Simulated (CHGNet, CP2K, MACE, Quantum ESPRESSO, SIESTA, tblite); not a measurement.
**Graphene/h-AlN heterobilayer (68 atoms): one interaction energy, many methods**

Aim: the interaction energy between the parts of graphene/h-AlN heterobilayer (68 atoms) at a plane-wave level, and what other programs and methods make of it.

Results are calculated, not measured.

### Step 1. The cell

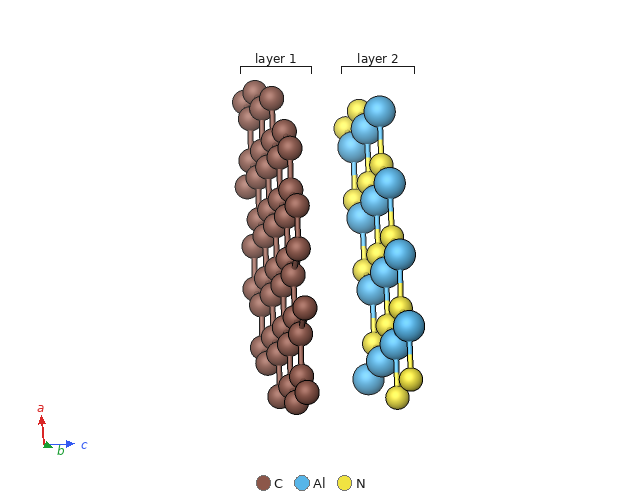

The cell (carbon brown, aluminium blue, nitrogen yellow). Some periodic images of atoms are drawn too.

The cell holds 68 atoms (42 C, 13 Al and 13 N), with edges of 11.28, 11.28 and 19.44 Å. Recipe: 21 cells of graphene (a = 2.46 Å, strained +0.05 %) and 13 cells of h-AlN (a = 3.13 Å, -0.05 %) on one hexagonal cell, twist 57.00 deg; facing planes 3.44 Å apart; 16 Å of vacuum; displaced by a Gaussian of 0.01 Å. Regions: layer 1, 42 atoms; layer 2, 26 atoms.

### Step 2. The reference input

Quantum ESPRESSO 7.5: Kohn-Sham DFT, PBE+D3(BJ), SSSP efficiency 1.3.0 pseudopotentials, plane waves. Its input, pw.in, for the unchanged cell:

```
&control
  calculation = 'scf'
  pseudo_dir = './pseudo'
  outdir = './tmp'
  disk_io = 'none'
  tprnfor = .true.
/
&system
  ibrav = 0
  nat = 68
  ntyp = 3
  ecutwfc = 60
  ecutrho = 480
  nosym = .true.
  occupations = 'smearing'
  smearing = 'fd'
  degauss = 0.003675
  vdw_corr = 'dft-d3'
  dftd3_version = 4
  dftd3_threebody = .false.
/
&electrons
  conv_thr = 3.4e-07
  electron_maxstep = 100
  mixing_beta = 0.2
  mixing_mode = 'local-TF'
  diagonalization = 'david'
/
ATOMIC_SPECIES
C 12.011 C.upf
Al 26.982 Al.upf
N 14.007 N.upf
CELL_PARAMETERS angstrom
11.27930 0.00000 0.00000
-5.63965 9.76816 0.00000
0.00000 0.00000 19.44000
ATOMIC_POSITIONS crystal
C 0.09688 0.14303 0.41041
C 0.14178 0.04709 0.41142
C 0.14206 0.37869 0.41092
C 0.19092 0.28501 0.41191
[... 62 atom lines left out ...]
Al 0.03663 0.06369 0.58818
N 0.08968 0.93405 0.58860
K_POINTS gamma
```

```console
$ OMP_NUM_THREADS=1 mpirun -np 4 pw.x -in pw.in > output.txt
```

It took 6.1 min on 4 MPI ranks of Arm Neoverse V2, shared host; peak memory 5.8 GiB.

It converged with an r.m.s. force component of 0.48 eV/Å.

### Step 3. Levels of theory

Every level solves the same cells as single points, and levels with atom-centred bases add cells with ghost atoms. CPU time is summed over a level's finished runs, on a host shared with the other runs, so it is rough; the force column is the median over cells of the r.m.s. difference of force components from the reference.

```
                       level                      basis or training data  k-points  runs finished  CPU time  peak memory (GiB)  force difference (meV/Å)
              QE, PBE+D3(BJ)     plane waves, SSSP efficiency, 60/480 Ry         Γ         3 of 3    46 min                5.8                 reference
CP2K double zeta, PBE+D3(BJ)        DZVP-UZH, GTH-PBE potentials, 600 Ry         Γ         5 of 5         -                  -                       9.8
CP2K triple zeta, PBE+D3(BJ)        TZVP-UZH, GTH-PBE potentials, 600 Ry         Γ         5 of 5         -                  -                        11
             tblite GFN1-xTB  tight binding with its own dispersion term         Γ         3 of 3         -                  -                        64
                CHGNet 0.3.0          trained on PBE(+U) plane-wave data         -         3 of 3         -                  -                       209
           MACE MPA-0 medium          trained on PBE(+U) plane-wave data         -         3 of 3         -                  -                       206
```

The reference's own r.m.s. force component runs from 294 to 560 meV/Å over these cells.

### Step 4. Interaction energy

Whole cell less its two parts, each frozen at its place in the whole and solved in the same cell at the same level, so that each level's energy zero cancels. The face is 110.2 Å²; the nearest atoms of the two parts stand 3.43 Å apart. Counterpoise: each part solved again with the other's basis functions left in place, without its atoms.

```csv
level,interaction (eV),per area (meV/Å²),with counterpoise (meV/Å²),pairwise dispersion term (meV/Å²),the rest (meV/Å²),"net force on the upper part, outwards (eV/Å)"
"QE, PBE+D3(BJ)",-1.939,-17.6,-,-21.5,3.9,0.26
"CP2K double zeta, PBE+D3(BJ)",-1.998,-18.1,-16.9,-21.5,3.4,0.24
"CP2K triple zeta, PBE+D3(BJ)",-1.964,-17.8,-17.0,-21.5,3.7,0.27
tblite GFN1-xTB,-2.682,-24.3,-,-,-,1.15
CHGNet 0.3.0,2.449,22.2,-,-,-,3.93
MACE MPA-0 medium,7.646,69.4,-,-,-,-2.89
```

The rest is the uncorrected interaction less the dispersion term. Worked for the reference: -21125.8145 eV for the whole, less -10540.7466 and -10583.1292 eV for the parts, leaves -1.9387 eV; over 110.2 Å² that is -17.6 meV/Å², or -0.28 J/m².

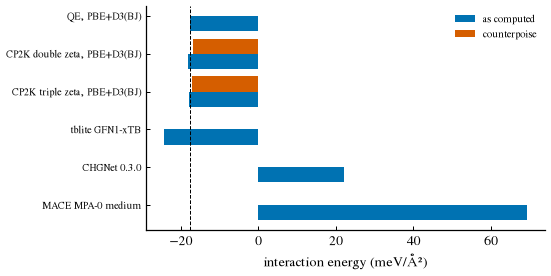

Interaction energy per area by level; the dashed line is the plane-wave reference.

### Step 5. What came out

With plane waves (PBE+D3(BJ)) the parts bind by 17.6 meV/Å² at this geometry: the dispersion term gives -21.5 and the rest 3.9 meV/Å². The reference's net force on the upper part is 0.26 eV/Å away from the lower one, so its minimum lies at another spacing. CP2K double zeta, PBE+D3(BJ) gives -18.1 meV/Å²; counterpoise takes 1.2 off the binding and leaves -16.9, both within 1 meV/Å² of the reference.

CP2K triple zeta, PBE+D3(BJ) gives -17.8 meV/Å²; counterpoise takes 0.8 off the binding and leaves -17.0, both within 1 meV/Å² of the reference. CP2K double zeta, PBE+D3(BJ) and CP2K triple zeta, PBE+D3(BJ) share the reference's dispersion term within 1 meV/Å², so agreement with it tests only the rest. The net force on the upper part has the other sign in MACE MPA-0 medium. The learned potentials give 22.2 (CHGNet 0.3.0) and 69.4 (MACE MPA-0 medium) meV/Å². They carry no dispersion term, so the fair yardstick is the reference without it, 3.9 meV/Å². CHGNet 0.3.0 and MACE MPA-0 medium lie over 10 meV/Å² from it. tblite GFN1-xTB gives -24.3 meV/Å², 1.4 times the reference.

Caveats: The parts are frozen, so their deformation isn't counted. Without counterpoise, atom-centred bases tend to overbind, since each part borrows the other's functions; counterpoise can overcorrect a small basis. The parts also feel their periodic images across the vacuum, and no dipole correction is made. No level relaxed the geometry, so these aren't equilibrium binding energies. The reference samples only Γ, in a cell whose shortest periodic width is 10 Å. The reference isn't exact: its cutoffs and mesh weren't converged further here. The learned potentials mimic data converged in k, so the sampling error of the reference's coarse mesh counts against them here, while programs on the same mesh share it. Where levels are smeared, the DFT runs use Fermi–Dirac occupations at 580 K (0.05 eV), and energies are free energies.

[Logs are printed without paths, hosts, clocks, repeated set-up lines and the standing remarks that a program may print on its own settings, such as how far it seeks lower states.]

[Hosts, paths, dates, database ids (printed as entryN), source tags and the programs' standing remarks are cut or masked in the printed files.]
